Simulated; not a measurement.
# Where the states of amorphous Al₁₈.₅O₆₆.₂Ta₁₅.₄ lie

Amorphous Al₁₈.₅O₆₆.₂Ta₁₅.₄. The cell has 130 atoms. It was melted and quenched with a machine-learned potential, then relaxed with the functional used here. Calculated with the PBE functional (a plane-wave cutoff of 420 eV and the Γ point alone). The curves show what each element contributes.

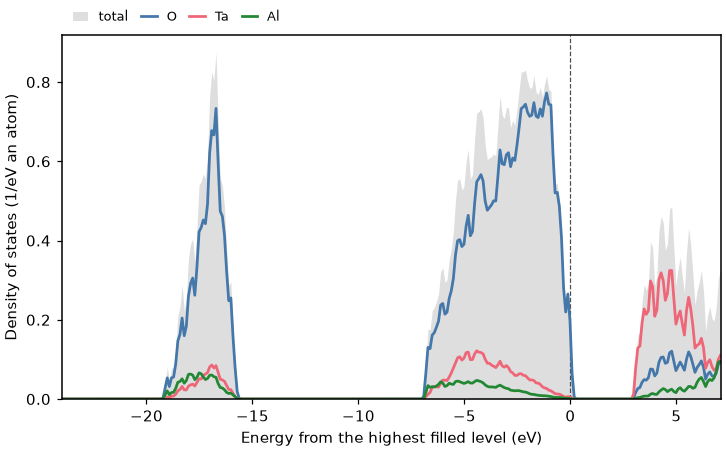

Filled and empty levels are 3.1 eV apart. Only the Γ point was run; other k-points may narrow this a little. The uppermost 1.5 eV of filled states are almost all O p. In the first eV above the gap, Ta d has the largest share (about 75 %). PBE as a rule gives too small a gap. Spin–orbit coupling is left out. Another cell of the same composition would give somewhat different levels, above all at the edges of the gap, where single levels can stand apart from the rest.

Run time: 76 s on 4 threads of Arm Neoverse N1, shared host (SCF and DOS, PBE, Ta10Al12O43, 130 atoms, k-mesh 1×1×1, cutoff 420 eV).
